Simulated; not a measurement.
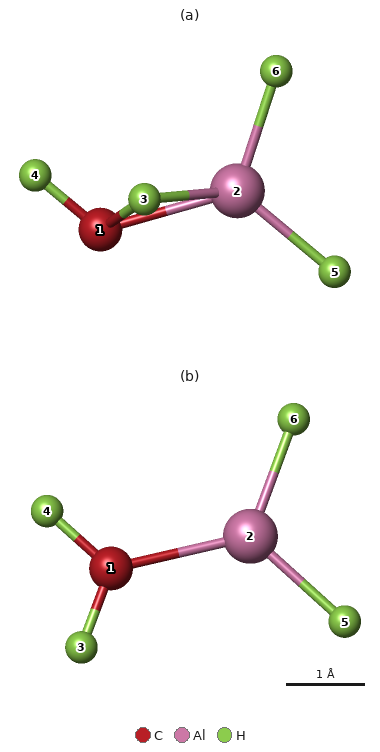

The structure of CH$_{4}$Al (charge −1) before (top) and after (bottom) a relaxation, at one scale.

The picture is a ball-and-stick view, seen face on.

These are results of RKS PBE-D4/def2-SVPD, not measurements.

Input
```yaml
crystal:
  periodic: [false, false, false]
  atoms:
    - {symbol: C, position_ang: [-0.110336, -1.011914, 0.028661]}
    - {symbol: Al, position_ang: [0.088497, 0.813085, -0.023363]}
    - {symbol: H, position_ang: [0.980227, -0.403580, 0.163572]}
    - {symbol: H, position_ang: [-0.029009, -1.611492, 0.938696]}
    - {symbol: H, position_ang: [-0.033157, 1.707186, -1.381870]}
    - {symbol: H, position_ang: [0.408290, 1.734185, 1.283916]}
basis:
  gaussian: {orbitals: def2-SVPD}
total_charge: -1
hamiltonian: {xc: pbe, dispersion: d4}
relax: {f_tol: 0.03, max_steps: 250}
```

Launched with:
```bash
dft run in.yaml --threads 2 --pin off --events-out ev --progress --plain --max-ram 4352MiB
```

### Summarise the run.

H3 moves most after the best rigid fit: 1.45 Å. Largest moves by element: H 1.45 Å, C 0.50 Å, Al 0.27 Å. Near-neighbour distances that change, for instance: Al2–H3 1.520 → 2.642 Å, C1–H3 1.256 → 1.109 Å, C1–Al2 1.837 → 1.855 Å, C1–H4 1.093 → 1.109 Å. Bonds break: Al2–H3 (1.52 → 2.64 Å). Bond angles that change, for instance: Al2–C1–H3 55.1° → 124.2°, H3–C1–H4 96.4° → 111.7°. After 11 geometry steps the energy has fallen by 44.3 kcal/mol. Largest force component: 2.9 eV/Å at the start, 0.0039 eV/Å at the end.

The run behind this (6 atoms in its input) needed 24 s on 2 threads of Intel Xeon at 2.5 GHz. The host was shared, and the program was a development build.
